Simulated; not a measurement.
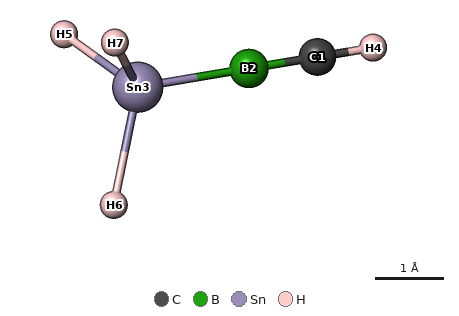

CH$_{4}$BSn (charge −1), before the relaxation. Style: ball-and-stick. Shown at a tilt.

Computed with RKS PBE-D4/def2-SVPD.

Input file:
```yaml
crystal:
  periodic: [false, false, false]
  atoms:
    - {symbol: C, position_ang: [-1.407146, -1.245895, -0.295608]}
    - {symbol: B, position_ang: [-0.615871, -0.545486, -0.129203]}
    - {symbol: Sn, position_ang: [0.669782, 0.592959, 0.140743]}
    - {symbol: H, position_ang: [-2.049413, -1.814390, -0.430580]}
    - {symbol: H, position_ang: [0.727158, 1.800974, -1.183039]}
    - {symbol: H, position_ang: [0.424511, 1.461489, 1.690002]}
    - {symbol: H, position_ang: [2.250979, -0.249652, 0.207684]}
basis:
  gaussian: {orbitals: def2-SVPD}
total_charge: -1
hamiltonian: {xc: pbe, dispersion: d4}
relax: {f_tol: 0.03, max_steps: 250}
```

Run as
```bash
dft run in.yaml --threads 2 --pin off --events-out ev --progress --plain --max-ram 4352MiB
```

Predict the outcome.

Answer. Over 6 geometry steps the energy falls by 170.3 kcal/mol. Largest force component: 16 eV/Å at the start, 0.02 eV/Å at the end. The largest move after the best rigid fit is that of H4, 0.69 Å. By element the largest moves are H 0.69 Å, C 0.48 Å, Sn 0.22 Å, B 0.20 Å. Near-neighbour distances that change, for instance: B2–Sn3 1.738 → 2.158 Å, C1–B2 1.070 → 1.341 Å, C1–H4 0.868 → 1.087 Å, Sn3–H5 1.793 → 1.760 Å. Bond angles that change, for instance: H5–Sn3–H6 108.4° → 101.1°, B2–Sn3–H5 110.5° → 116.9°. The run took 11 s on 2 threads of Arm Neoverse V2, with other jobs on the host.

History of the run:

| step | E − E(0), kcal/mol | largest force component, eV/Å |
| --- | --- | --- |
| 0 | 0.00 | 15.9062 |
| 1 | -118.13 | 4.8757 |
| 2 | -154.36 | 1.8807 |
| 3 | -167.70 | 1.1957 |
| 4 | -170.16 | 0.5635 |
| 5 | -170.33 | 0.1727 |
| 6 | -170.34 | 0.0203 |

Final geometry:

```xyz
7

C    -1.7585   -1.5570   -0.3694
B    -0.7669   -0.6789   -0.1610
Sn    0.8296    0.7345    0.1743
H    -2.5623   -2.2688   -0.5382
H     1.0392    2.0011   -1.0296
H     0.7564    1.6839    1.6544
H     2.4626    0.0852    0.2696
```

The end point in the same view:

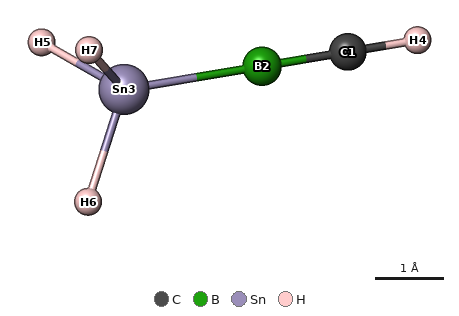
